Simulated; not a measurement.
# NaSe (Fm-3m): following an unstable mode

Aim: this structure of NaSe (Fm-3m) is to be tested for unstable modes, and one is followed downhill.

Method: DFT PBEsol, scalar-relativistic, plane waves, PAW; PAW set soft_1.

## 1. The starting structure

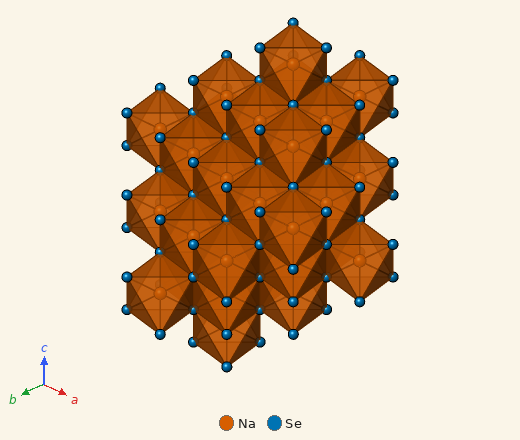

Start, viewed from a free direction; sodium orange, selenium blue. 1×2×2 cells are drawn. This picture shows the conventional cell, with its axes. Some periodic images of atoms are drawn too.

## 2. Response at finite wavevector

The cell comes from relaxations at this level that are not shown. Stability and thermal properties need the whole zone. Linear response on a 4×4×4 q mesh gives force constants as far as a supercell of that size would.

Contents of input.yaml:

```yaml
crystal:
  lattice:
    - [0.0, 2.9350370986, 2.9350370986]
    - [2.9350370986, 0.0, 2.9350370986]
    - [2.9350370986, 2.9350370986, 0.0]
  atoms:
    - { symbol: Na, position: [0.0, 0.0, 0.0] }
    - { symbol: Se, position: [0.5, 0.5, 0.5], spin: 0.74 }
kpoints:
  mp_grid: { grid: [12, 12, 12] }
hamiltonian:
  xc: pbesol
  pseudopotentials: { kind: paw, paw: { folder: soft_1 }, xc_functional: pbe }
scf:
  occupations: { method: gaussian, width: 0.15 }
output:
  eigenvalues: true
  populations: true
magnetization:
  spin_polarized: true
phonons:
  method: dfpt
  qmesh: [4, 4, 4]
  temperatures: { t_max: 1000, t_step: 50 }
  qpath:
    path:
      - [[0.0, 0.0, 0.0], [0.5, 0.0, 0.5], [0.625, 0.25, 0.625]]
      - [[0.375, 0.375, 0.75], [0.0, 0.0, 0.0], [0.5, 0.5, 0.5], [0.5, 0.25, 0.75], [0.5, 0.0, 0.5]]
    npoints: 10
```

Launch:

```
> dft run input.yaml --threads 4 --pin off --max-ram 10240MiB --backend cpu --events-out ev --progress --plain --runs-dir out
```

Numbers of over 12 decimals in the logs are rounded to 6 here.

Log:

```text
Engine: dft, x86_64-unknown-linux-gnu
Pseudopotentials: kind: paw
Pseudopotential: Na, paw, valence charge 9, recommended cutoff 420 eV (normal), soft_1/Na.paw
Pseudopotential: Se, paw, valence charge 16, recommended cutoff 420 eV (normal), soft_1/Se.paw
Functional definition: PBEsol
  exchange = pbesol_x
  correlation = pbesol_c
Crystal: 2 atoms, lattice volume = 50.567 Å³
Basis set: ecut = 420 eV, 965 PW (Γ), exchange–correlation on 60×60×60 points (8 copies of the dense FFT grid, shifted against one another)
Bands: 17, of which v1, the nominal top of the filled ones, is band 13 counted from 1 (12 counted from 0)
Symmetry: 48 space group operations
Space group: Fm-3m (ITA 225), of the structure as read, at distance tolerance 3.7e-5 Å
Magnetic group: BNS 225.116 (UNI 1618), of the structure as read, at distance tolerance 3.7e-5 Å
k-points: 72 of 1728
Non-local potential: Na, projectors of the file, l = 0: 3, l = 1: 2, l = 2: 1
Non-local potential: Se, projectors of the file, l = 0: 2, l = 1: 2, l = 2: 3, l = 3: 1
PAW form: soft (Blöchl's): semilocal exchange-correlation on the pseudo side does not see the compensation charge
PAW frozen core: Na, regenerated for the run's functional, and the local potential with it (the file was generated under x = pbe(κ = 0.804, μ = 0.219515), c = pbe(β = 0.066725))
PAW frozen core: Se, regenerated for the run's functional, and the local potential with it (the file was generated under x = pbe(κ = 0.804, μ = 0.219515), c = pbe(β = 0.066725))
PAW one-centre angular grid: Na, 110 points (default); XC on 64 Gauss nodes
PAW one-centre angular grid: Se, 590 points (default); XC on 64 Gauss nodes
Initial density: superposition of atomic densities (chi_scale 0.1, normalization cell, long waves kept (reshape's long-wave potential 0.00 eV rms))
Starting moments: Σ|m| = 0.74 μB on 1 of 2 sites
Initial wavefunctions: pseudopotential atomic-orbital guess
Functional: x = pbesol(κ = 0.804, μ = 0.123457), c = pbesol(β = 0.046)
SCF 1 converged in 19 iterations: F = -6900.837769 eV  dr2 = 7.03e-10
  greatest PAW one-centre occupation: 1.000 electrons in one spin orbital (limit 2), on the Se atom at site 1 (counted from 0), in its partial waves of l = 2
a single point of the input's cell can leave the moments in the input for a lower state (scf.lower_state_search): this run first made a single point of its cell. This run's own SCFs start from the density of the state that the single point found, with the moments in the input. The single point stayed on the moments in the input.
Initial density: read from a saved state, or passed on in memory by an earlier SCF of this step, an earlier step, the calling program or the single point that the run made first
Stability of the state it starts from, as read at its close in the collinear treatment: not read negative (Ritz values of 1 − χ₀K, real part plus size of imaginary part, from 0.55 to 0.89, by its mixing steps under the symmetry group of the SCF that read it); its run was given moments
Starting moments: Σ|m| = 0.74 μB on 1 of 2 sites; this step starts from the density that it was given
iter 1 solved again at ethr=1.27e-6 eV; its pass at ethr=3.10e-3 eV (dr2=3.17e-4 eV) is discarded
SCF iter   1: F=—  HF=-6900.837769 eV  |F-HF|=—  |Δ(HF+E_count)|=         —  Δρ=9.01e-7 (↑9.01e-7 ↓8.44e-7)  dr2=6.98e-10  dr2_m=9.77e-11  M=0.914 μB ∫|m|=0.932 μB  β_m=0.30  ethr=1.27e-6  ⟨swp⟩=2.9  Hψ=17310  notcnv=0
eigensolver tolerance schedule: the retry pair's looser diagonalisation over-reported the residual by 454687.19 of it (diagonalisation noise at an unbounded share of the residual, at the tolerance the schedule requests for it); recorded, not acted on — ethr = c·dr2/N_el stays at c = 1.0e-1
preconditioner: auto → Kerker (q_TF=auto, 2.426 Å⁻¹)  [metal: Δε(μ)=0.018 eV  Ē_g=11.187 eV  σ=0.150 eV  W_gap=0.07  n_scr=14 (ndim 8)  ℏωp=13.8 eV  f_vac=0.008  D(μ)=2.07/eV (n_scr^D=14)]
spin=Collinear: Kerker preconditioning applied to the charge; magnetization (m = ρ↑ − ρ↓) channel mixes plain (no charge-response kernel on spin).
SCF iter   2: F=—  HF=-6900.837769 eV  |F-HF|=—  |Δ(HF+E_count)|=   3.46e-7  Δρ=6.30e-7 (↑4.10e-7 ↓6.30e-7)  dr2=4.64e-10  dr2_m=5.89e-11  M=0.914 μB ∫|m|=0.932 μB  β_m=0.42  ethr=2.79e-12  ⟨swp⟩=4.0  Hψ=6522  notcnv=0
SCF iter   3: F=—  HF=-6900.837769 eV  |F-HF|=—  |Δ(HF+E_count)|=  3.64e-12  Δρ=4.71e-7 (↑2.99e-7 ↓4.71e-7)  dr2=2.25e-10  dr2_m=4.06e-11  M=0.914 μB ∫|m|=0.932 μB  β_m=0.71  ethr=1.85e-12  ⟨swp⟩=2.0  Hψ=4070  notcnv=0
SCF iter   4: F=—  HF=-6900.837769 eV  |F-HF|=—  |Δ(HF+E_count)|=  9.55e-11  Δρ=2.18e-7 (↑1.48e-7 ↓2.18e-7)  dr2=4.14e-11  dr2_m=1.05e-11  M=0.914 μB ∫|m|=0.932 μB  β_m=0.81  ethr=1.00e-12  ⟨swp⟩=2.5  Hψ=3306  notcnv=0
SCF iter   5: F=-6900.837769 eV  HF=-6900.837769 eV  |F-HF|=4.55e-12  |Δ(HF+E_count)|=  3.18e-11  Δρ=4.71e-8 (↑4.71e-8 ↓4.18e-8)  dr2=1.95e-12  dr2_m=5.61e-13  M=0.914 μB ∫|m|=0.932 μB  ethr=1.00e-12  ⟨swp⟩=3.9  Hψ=10284  notcnv=0
SCF 2 converged in 5 iterations: F = -6900.837769 eV  dr2 = 1.95e-12
iter 1 solved again at ethr=1.27e-6 eV; its pass at ethr=3.10e-3 eV (dr2=3.18e-4 eV) is discarded
SCF iter   1: F=—  HF=-6900.837769 eV  |F-HF|=—  |Δ(HF+E_count)|=         —  Δρ=5.62e-7 (↑5.62e-7 ↓4.74e-7)  dr2=3.90e-10  dr2_m=3.49e-11  M=0.914 μB ∫|m|=0.932 μB  β_m=0.30  ethr=1.27e-6  ⟨swp⟩=2.9  Hψ=17310  notcnv=0
eigensolver tolerance schedule: the retry pair's looser diagonalisation over-reported the residual by 815739.68 of it (diagonalisation noise at an unbounded share of the residual, at the tolerance the schedule requests for it); recorded, not acted on — ethr = c·dr2/N_el stays at c = 1.0e-1
spin=Collinear: Kerker preconditioning applied to the charge; magnetization (m = ρ↑ − ρ↓) channel mixes plain (no charge-response kernel on spin).
SCF iter   2: F=—  HF=-6900.837769 eV  |F-HF|=—  |Δ(HF+E_count)|=   2.17e-9  Δρ=1.51e-7 (↑1.44e-7 ↓1.51e-7)  dr2=1.89e-11  dr2_m=3.62e-12  M=0.914 μB ∫|m|=0.932 μB  β_m=0.27  ethr=1.56e-12  ⟨swp⟩=4.0  Hψ=6613  notcnv=0
SCF iter   3: F=—  HF=-6900.837769 eV  |F-HF|=—  |Δ(HF+E_count)|=  3.64e-12  Δρ=1.19e-7 (↑1.08e-7 ↓1.19e-7)  dr2=1.13e-11  dr2_m=2.24e-12  M=0.914 μB ∫|m|=0.932 μB  β_m=0.63  ethr=1.00e-12  ⟨swp⟩=3.5  Hψ=7235  notcnv=0
SCF iter   4: F=-6900.837769 eV  HF=-6900.837769 eV  |F-HF|=9.09e-13  |Δ(HF+E_count)|=  1.82e-12  Δρ=6.17e-8 (↑5.17e-8 ↓6.17e-8)  dr2=3.59e-12  dr2_m=5.71e-13  M=0.914 μB ∫|m|=0.932 μB  ethr=1.00e-12  ⟨swp⟩=2.0  Hψ=4822  notcnv=0
SCF 3 converged in 4 iterations: F = -6900.837769 eV  dr2 = 3.59e-12
phonons: the bands overlap, so this run is a metal and interpolates without the dipole-dipole term. If the crystal is really an insulator or semiconductor, its LO-TO splitting is missing
NSCF: frozen V_eff on 72 k-points
NSCF: frozen V_eff on 163 k-points
DFPT response loops at q = (0, 0, 0) (fractional): preconditioner auto → Kerker (q_TF=auto, 2.426 Å⁻¹) (partly filled bands, converged f_vac=0.008); β = 1.00, the filter's whole step (`scf.mixing.beta` (0.30) is not read by the response loops under this deck's `scf.mixing.preconditioner`; to damp them name `kerker` or `kerker_dos`, under which they read `scf.mixing.beta`, and type it under 1.00, their step now; both keys bind the ground state too); Broyden in place of MSR1
NSCF: frozen V_eff on 1872 k-points
DFPT response loops at q = (0, 0, 0.25) (fractional): mixed as the last ones told, above
NSCF: frozen V_eff on 952 k-points
DFPT response loops at q = (0, 0, -0.5) (fractional): mixed as the last ones told, above
NSCF: frozen V_eff on 1020 k-points
DFPT response loops at q = (0, 0.25, 0.25) (fractional): mixed as the last ones told, above
NSCF: frozen V_eff on 3456 k-points
DFPT response loops at q = (0, 0.25, -0.5) (fractional): mixed as the last ones told, above
NSCF: frozen V_eff on 1872 k-points
DFPT response loops at q = (0, 0.25, -0.25) (fractional): mixed as the last ones told, above
NSCF: frozen V_eff on 560 k-points
DFPT response loops at q = (0, -0.5, -0.5) (fractional): mixed as the last ones told, above
NSCF: frozen V_eff on 1020 k-points
DFPT response loops at q = (0.25, -0.5, -0.25) (fractional): mixed as the last ones told, above
SCF converged after 5 iterations
Magnetization: 0.9142 μB (12.9571 up, 12.0429 down)
Absolute magnetization: 0.9188 μB (∫|ρ↑−ρ↓|, with the PAW one-centre terms)
Spin contamination: 0.0015 ħ² per cell (⟨S²⟩ above its minimum at these occupations)
Per-site moments (μB) at R_I (Å): [(0.017678, 1.210703), (0.674833, 1.210703)]
Free energy (F): -6900.837769 eV
Harris-Foulkes:  -6900.837769 eV  (|F-HF|=4.55e-12)
Internal energy: -6900.814453 eV  (E = F + TS)
E sigma→0 (E₀):  -6900.826111 eV
Entropy (-TS):   -0.023316 eV (-11.658 meV/atom)
Fermi energy:    3.433265 eV
--- Per-component energies (eV) ---
  E_band       = -637.611856
  E_kinetic    = 223.670363
  E_local      = -4199.567002  (includes V_loc(G=0)·N_el)
  E_nonlocal   = -73.537016
  E_hartree    = 1917.973087
  E_xc         = -120.180921
  E_vxc        = -136.372269  (∫ρ·V_xc dr)
  E_paw        = -2370.187930  (= ΣΔE_a)
  E_vpaw       = -287.751735  (= ΣTr[D̂ρ^β])
  E_aug_tail   = -0.000351  (compensation charges beyond the density's cutoff)
  E_ewald      = -2280.047829
  E_core_change = 1.063146  (= ΣΔE_core)
  E_smearing   = -0.023316  (= −TS)
  E_closure    = 0.000000  (closes the sum)
  Σ components = -6900.837769   (vs F -6900.837769, Δ=0.00e0)
--- Band table (eV; the first three rows and the last of 144) ---
  k-point 0 ↑: bands = [... 9 lower, -8.5048, 3.5170, 3.5170, 3.5170, 7.2507, 11.9740, 11.9740, 11.9740]
  k-point 1 ↑: bands = [... 9 lower, -8.4735, 3.2076, 3.4869, 3.4869, 7.5731, 11.7137, 12.0798, 12.0798]
  k-point 2 ↑: bands = [... 9 lower, -8.3860, 2.5299, 3.4071, 3.4071, 8.2188, 11.4008, 12.2798, 12.2798]
  k-point 71 ↓: bands = [... 9 lower, -7.1514, 2.1830, 2.1830, 2.8806, 10.5271, 11.6906, 11.6906, 12.6296]
--- Phonons (Γ-DFPT): 2 representative perturbations + reference (Σ response iterations 6) ---
  ASR residual: 5.481e-5 → 0.000e0 eV/Å²; symmetrization residual: 2.493e-7 eV/Å²
  ASR residual per site (eV/Å²): 5.48e-5 1.97e-6
  Γ frequencies (cm⁻¹): 0.00 0.00 0.00 171.06 171.06 171.06
--- Phonons (arbitrary-q DFPT): 8 irreducible q on the 4×4×4 mesh ---
  q = [0.0000, 0.0000, 0.0000] (star 1, of the zone-centre solve; hermiticity 2.60e-7, symmetrization 8.37e-12): -0.00 0.00 0.00 171.06 171.06 171.06
  q = [0.0000, 0.0000, 0.2500] (star 8, 2 solved perturbations on 936 of 1728 k-point pairs; hermiticity 1.56e-7, symmetrization 1.37e-11): 41.94 45.49 45.49 159.42 160.52 160.52
  q = [0.0000, 0.0000, -0.5000] (star 4, 2 solved perturbations on 476 of 1728 k-point pairs; hermiticity 6.25e-13, symmetrization 2.47e-11): 72.68 72.68 75.02 145.55 145.55 146.03
  q = [0.0000, 0.2500, 0.2500] (star 6, 4 solved perturbations in 1608 linear systems a pass and spin channel, the states on 510 of 1728 k-point pairs; hermiticity 1.46e-6, symmetrization 1.34e-12): -39.21 -39.21 65.93 149.41 173.91 173.91
  q = [0.0000, 0.2500, -0.5000] (star 24, 4 solved perturbations in 5328 linear systems a pass and spin channel, the states on 1728 of 1728 k-point pairs; hermiticity 2.97e-6, symmetrization 6.63e-12): -34.05 28.59 37.42 162.69 164.77 170.00
  q = [0.0000, 0.2500, -0.2500] (star 12, 4 solved perturbations in 2892 linear systems a pass and spin channel, the states on 936 of 1728 k-point pairs; hermiticity 1.95e-6, symmetrization 1.31e-11): -54.48 67.77 68.11 146.13 147.50 177.04
  q = [0.0000, -0.5000, -0.5000] (star 3, 4 solved perturbations in 886 linear systems a pass and spin channel, the states on 280 of 1728 k-point pairs; hermiticity 9.34e-7, symmetrization 2.24e-12): -32.13 -32.13 -30.23 176.19 176.19 183.27
  q = [0.2500, -0.5000, -0.2500] (star 6, 4 solved perturbations in 1544 linear systems a pass and spin channel, the states on 510 of 1728 k-point pairs; hermiticity 1.61e-6, symmetrization 2.84e-12): -45.21 -45.21 44.80 147.34 179.56 179.56
  sum rule: each row above includes the acoustic sum rule's correction from the zone centre's row sums; it moved no ω² by more than (0.81 cm⁻¹)²
  mesh force constants: q→R imaginary residual 7.91e-18; ASR residual 5.481e-5 → 0.000e0 eV/Å²; symmetrization residual 2.442e-15 eV/Å²
  interpolated dispersion: 62 rows × 6 modes
  density of states and harmonic sums: on the 20×20×20 q-mesh, interpolated from the force constants of a 4×4×4 supercell (no non-analytic term)
  largest difference from the sums on the solved wave vectors: F 1.78e-2 eV, S 2.71e-5 and C_V 9.30e-6 eV/K
  zero-point energy: 0.035678 eV/cell   skipped modes (ω ≤ 0): 321, of them read as no rigid motion or as one in doubt: 318 (1.233e0 modes/cell left out, lowest -54.48 cm⁻¹)   left out of the sums: 2.05e-1 of the cell's modes: C_V's classical limit lies that fraction below 3 k_B per atom; for a crystal, a wire or a layer, F and S can be off by more, and a phonons.interpolated_qmesh denser along its periods is the remedy for the sampling
--- Löwdin populations: 2 sites ---
  site symbol       q [e]    m [muB]
     0     Na      8.3866    -0.0148
     1     Se     16.5729     0.9301
  spilling = 0.001619 (of n_electrons = 25.000000)
```

The job ended after 6.4 min (4 threads of Intel Xeon Platinum 8375C at 2.90GHz (Ice Lake), shared host; peak memory 5.7 GiB; 25 min of CPU time).

Numbers from this step:

```yaml
magnetization: 0.9142 μB
absolute_magnetization: 0.9188 μB
site_moments: 0.01768, 0.6748 μB
volume_per_atom: 25.28 Å³
gap_on_the_k_mesh: 0 eV
sum_rule_residual_before_enforcement: 5.48e-5 eV/Å²
lowest_frequency_on_the_path: -54.83 cm⁻¹
point_group: m-3m
highest_frequency_on_the_path_or_at_a_solved_wavevector: 183.3 cm⁻¹
highest_optical_mode_at_the_zone_centre_no_lo_to_term: 171.1 cm⁻¹
lowest_optical_zone_centre_mode: 171.1 cm⁻¹
lowest_mode_on_the_q_mesh_acoustic_modes_at_gamma_apart: -54.48 cm⁻¹
```

Frequencies (cm⁻¹) solved at each irreducible wavevector; negative means imaginary. Frequencies by wavevector, by row:

```
q in reciprocal lattice units  star  mode 1  mode 2  mode 3  mode 4  mode 5  mode 6
                        0 0 0     1       0       0       0   171.1   171.1   171.1
                     0 0 0.25     8    41.9    45.5    45.5   159.4   160.5   160.5
                     0 0 -0.5     4    72.7    72.7      75   145.6   145.6     146
                  0 0.25 0.25     6   -39.2   -39.2    65.9   149.4   173.9   173.9
                  0 0.25 -0.5    24     -34    28.6    37.4   162.7   164.8     170
                 0 0.25 -0.25    12   -54.5    67.8    68.1   146.1   147.5     177
                  0 -0.5 -0.5     3   -32.1   -32.1   -30.2   176.2   176.2   183.3
              0.25 -0.5 -0.25     6   -45.2   -45.2    44.8   147.3   179.6   179.6
```

Interpolated from a 4×4×4 q mesh. The phonon branches at the labelled points (cm⁻¹):

```
    point  branch 1  branch 2  branch 3  branch 4  branch 5  branch 6
        Γ         0         0         0       171       171       171
        X       -32       -32       -30       176       176       183
        U       -46       -14        26       164       166       181
jump to K       -46       -14        26       164       166       181
        Γ         0         0         0       171       171       171
        L        73        73        75       146       146       146
        W       -45       -45        45       147       180       180
        X       -32       -32       -30       176       176       183
```

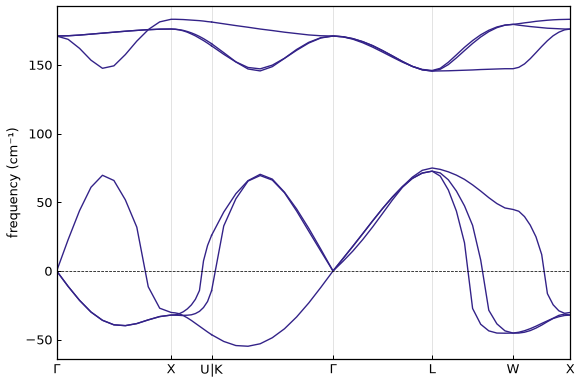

Phonon branches along the path.

Symmetry leaves 8 wavevectors to solve. The lowest mode among them, the acoustic zeros apart, lies at q = (0, 0.25, -0.25) and is imaginary, 54.5i cm⁻¹, so the energy falls along it.

## 3. The mode frozen in, largest atomic shift 0 Å

The mode followed lies at q = (0.25, -0.5, -0.25) with frequency 45.2i cm⁻¹ and is 2-fold degenerate, one of the unstable modes though not the softest. At small amplitude the distorted cell has space group no. 72 by a symmetry search on the positions. The undistorted cell that holds it gives the zero of energy on the same k mesh.

System of this step: NaSe. Symmetry: Fm-3m, No. 225, cubic system. The conventional cell has a = 5.870 Å, b = 5.870 Å, c = 5.870 Å, α = 90.00°, β = 90.00°, γ = 90.00°. Nearest to Na lie 6 Se at 2.94 Å. Se has 6 Na at 2.94 Å nearest. Farther neighbours and most contacts between anions are not listed.

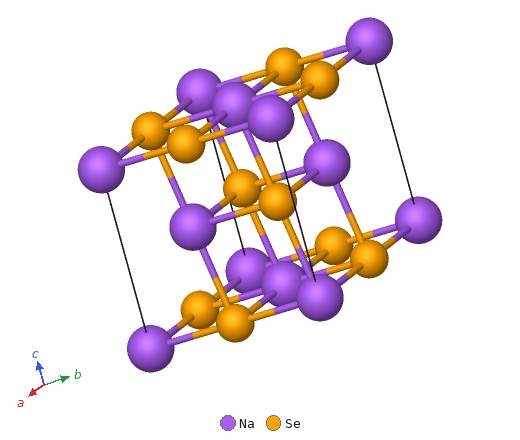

The cell of this step (sodium purple, selenium orange). Some periodic images of atoms are drawn too.

input.yaml, the sections that differ from step 2:

```yaml
crystal:
  lattice:
    - [0.0, 0.0, -5.8700741971]
    - [5.8700741971, 0.0, 0.0]
    - [2.9350370986, -5.8700741971, -2.9350370986]
  atoms:
    - { symbol: Na, position: [0.5, 0.5, 0.0] }
    - { symbol: Na, position: [0.0, 0.0, 0.0] }
    - { symbol: Na, position: [0.25, 0.75, 0.5] }
    - { symbol: Na, position: [0.75, 0.25, 0.5] }
    - { symbol: Se, position: [0.5, 0.0, 0.0], spin: 0.74 }
    - { symbol: Se, position: [0.0, 0.5, 0.0], spin: 0.74 }
    - { symbol: Se, position: [0.25, 0.25, 0.5], spin: 0.74 }
    - { symbol: Se, position: [0.75, 0.75, 0.5], spin: 0.74 }
kpoints:
  mp_grid: { grid: [8, 8, 8] }
output:
  forces: true
  stress: true
  eigenvalues: true
  populations: true
# hamiltonian, scf, magnetization: as in step 2
# phonons: removed
```

Log:

```text
[...]
Crystal: 8 atoms, lattice volume = 202.270 Å³
Basis set: ecut = 420 eV, 3931 PW (Γ), exchange–correlation on 80×80×100 points (8 copies of the dense FFT grid, shifted against one another)
Bands: 62, of which v1, the nominal top of the filled ones, is band 50 counted from 1 (49 counted from 0)
Symmetry: 64 space group operations
[...]
--- Löwdin populations: 8 sites ---
  site symbol       q [e]    m [muB]
     0     Na      8.3865    -0.0147
     1     Na      8.3865    -0.0147
     2     Na      8.3865    -0.0147
     3     Na      8.3865    -0.0147
     4     Se     16.5731     0.9309
     5     Se     16.5731     0.9309
     6     Se     16.5731     0.9309
     7     Se     16.5731     0.9309
  spilling = 0.001619 (of n_electrons = 100.000000)
[key lines of the parts left out:]
SCF converged after 19 iterations
Magnetization: 3.6606 μB (51.8303 up, 48.1697 down)
Free energy (F): -27603.350796 eV
Fermi energy:    3.434836 eV
P = ⅓ Tr σ = -0.0044 GPa (-0.044 kbar)
```

The job ended after 26 s (4 threads; peak memory 1.3 GiB).

This step gave:

- magnetization: 3.661 μB
- absolute magnetization: 3.678 μB
- site moments: 0.01773, 0.01773, 0.01773, 0.01773, 0.6754, 0.6754, 0.6754, 0.6754 μB
- pressure: -0.004378 GPa
- energy from the undistorted cell: 0 meV/atom

The cell carries a net spin moment of 3.66 μB and an absolute one of 3.68 μB.

(Continued in part 2 of 3.)

[Logs are printed without paths, hosts, clocks, repeated set-up lines and the standing remarks that a program may print on its own settings, such as how far it seeks lower states.]

[Hosts, paths, dates, database ids (printed as entryN), source tags and the programs' standing remarks are cut or masked in the printed files.]
